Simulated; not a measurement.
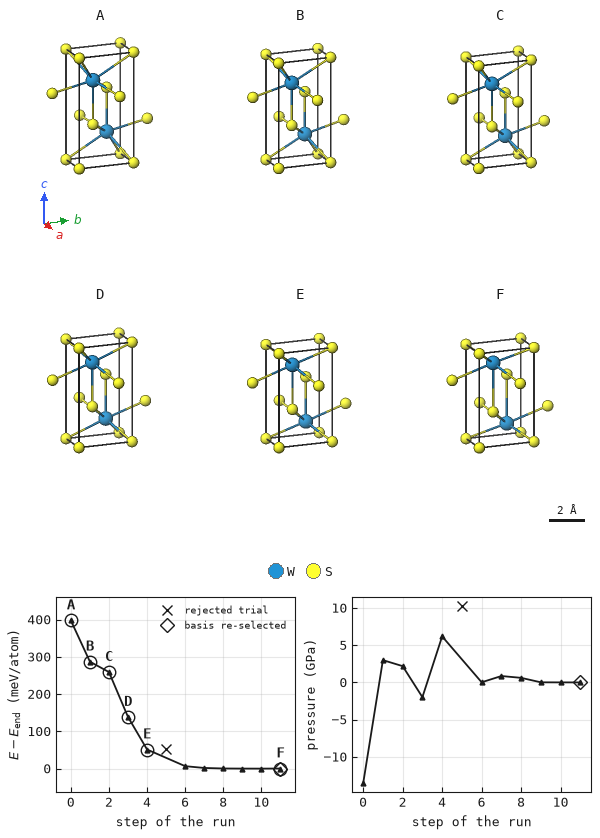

Frames of a relaxation of crystalline W2S3 (built on the A-type sesquioxide_164 type) (coarse preliminary run), marked on the history of the run. A ball-and-stick model of the cell of the calculation, seen slightly off an axis.

Case: A-type sesquioxide type (P-3m1, No. 164).

Level of theory: DFT PBE, scalar-relativistic, plane waves, PAW. (plane-wave cutoff 420 eV; k-point mesh 6 × 6 × 4; occupations gaussian; smearing width 0.1 eV; no spin polarisation; cell and atoms relaxed; force threshold 0.04 eV/Å; at most 70 steps)

Question: What happens along the run?

Answer: Over 9 accepted moves (11 points after the start) the energy falls by 397 meV per atom. Largest force component: 0.47 eV/Å at the start, 0.0043 eV/Å at the end. The pressure goes from −13.58 to −0.01 GPa. The line search rejected the trial step at point 5 of the run, counted from 0. The SCF was repeated once at an unchanged geometry on a basis and grid sized afresh for the cell, which shifted the energy by 0.3 meV per atom at most. The largest moves relative to the cell, 0.51 Å, are those of W atoms. By element the largest moves are W 0.51 Å, S 0.15 Å. Cell: a = b 4.103 → 4.125 Å (+0.6 %), c 6.383 → 5.437 Å (−14.8 %). Volume −13.9 %. Some distances before and after: S–W 3.830 → 2.605 Å, W–W 3.923 → 2.898 Å, S–W 2.838 → 2.521 Å, S–W 2.553 → 2.832 Å. New near contacts form: S–W (3.83 → 2.60 Å), W–W (3.92 → 2.90 Å). Among the angles between lasting bonds that change: W–S–W 87.4° → 70.2°, W–S–W 92.6° → 109.8°, W–S–W 106.5° → 111.8°. The space group stays P-3m1 (No. 164). Energy changes below include the shifts from bases selected anew. From step 0 to 1: W atoms move most (0.07 Å), volume −13.2 %, energy −111 meV per atom. From step 1 to 2: W atoms move most (0.06 Å), volume −0.8 %, energy −28.0 meV per atom. From step 2 to 3: W atoms move most (0.18 Å), volume −0.3 %, energy −121 meV per atom. From step 3 to 4: W atoms move most (0.11 Å), volume −4.9 %, energy −87.3 meV per atom. From step 4 to 11: S atoms move most (0.14 Å), volume +5.5 %, energy −51.1 meV per atom.

| step | E − E(0), meV/atom | largest force component, eV/Å | pressure, GPa | volume, Å³/atom | note |
| --- | --- | --- | --- | --- | --- |
| 0 | 0.00 | 0.4665 | -13.58 | 18.610 |  |
| 1 | -110.56 | 0.7281 | 2.99 | 16.146 |  |
| 2 | -138.58 | 1.2602 | 2.18 | 16.022 |  |
| 3 | -259.12 | 1.2570 | -1.99 | 15.969 |  |
| 4 | -346.42 | 0.9856 | 6.17 | 15.192 |  |
| 5 | -344.41 | 1.1728 | 10.30 | 15.174 | rejected |
| 6 | -391.16 | 0.4374 | 0.01 | 15.752 |  |
| 7 | -395.97 | 0.1758 | 0.85 | 15.809 |  |
| 8 | -397.37 | 0.0050 | 0.60 | 15.912 |  |
| 9 | -397.66 | 0.0413 | 0.00 | 16.028 |  |
| 10 | -397.75 | 0.0043 | -0.01 | 16.026 |  |
| 11 | -397.49 | 0.0043 | -0.01 | 16.026 | same geometry, new basis |

Timing: the PBE cell relaxation behind this (5 atoms in its input) took 88 s of wall time on one thread of Arm Neoverse N1, with a peak memory of 0.37 GiB. Command: `dft run input.yaml --threads 1 --pin off --max-ram 2560MiB --backend cpu --events-out ev --progress --plain --runs-dir out`. The host was shared, and the program was a development build.
